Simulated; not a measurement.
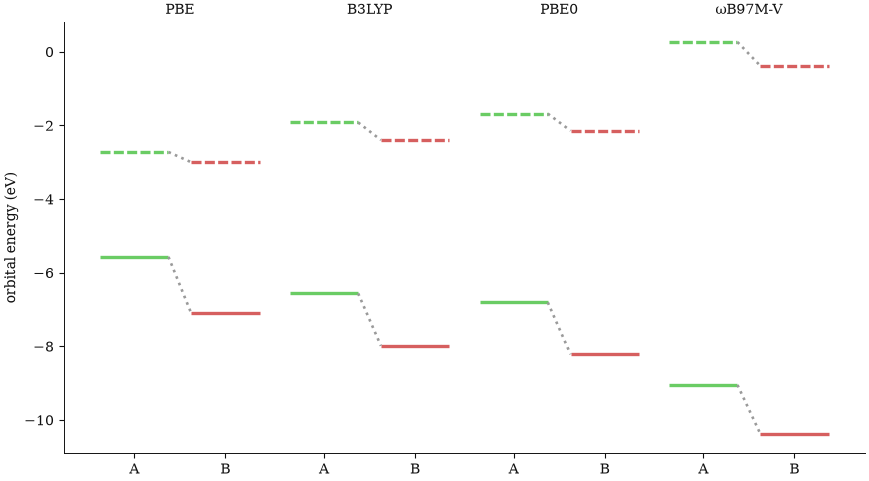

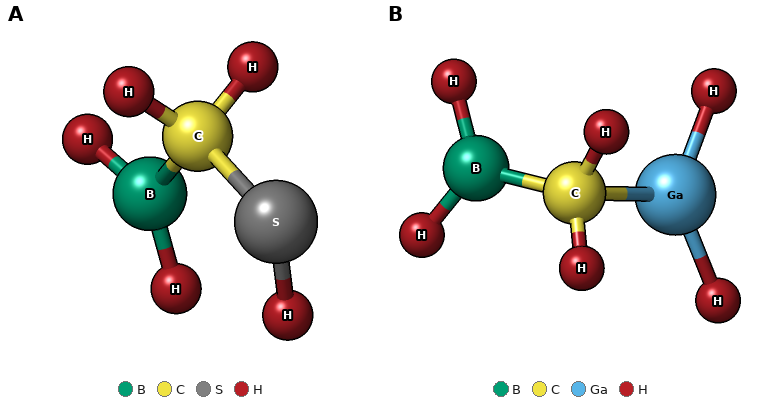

One change: A, CH₅BS (SMILES BCS), becomes B, CH₆BGa (SMILES B[CH2][GaH2]). SH on C is replaced by GaH₂. HOMO (solid) and LUMO (dashed) computed in def2-TZVPP at PBE0-D4/def2-TZVP geometries, both minima by their frequencies, gas phase. Empty levels above zero depend strongly on the basis.

Question: What does the change do to HOMO and LUMO?

Answer: PBE: the HOMO falls by 1.53 eV, the LUMO falls by 0.28 eV, and the separation goes from 2.85 to 4.10 eV. B3LYP: the HOMO falls by 1.42 eV, the LUMO falls by 0.48 eV, and the separation goes from 4.64 to 5.59 eV. PBE0: the HOMO falls by 1.41 eV, the LUMO falls by 0.46 eV, and the separation goes from 5.13 to 6.07 eV. ωB97M-V: the HOMO falls by 1.32 eV, the LUMO falls by 0.64 eV, and the separation goes from 9.31 to 9.99 eV.

Question: Do the functionals agree on the effect?

Answer: They agree on the direction for both levels; the HOMO shift lies between −1.53 and −1.32 eV and the LUMO shift between −0.64 and −0.28 eV, while the separations themselves differ by up to 6.5 eV between functionals.
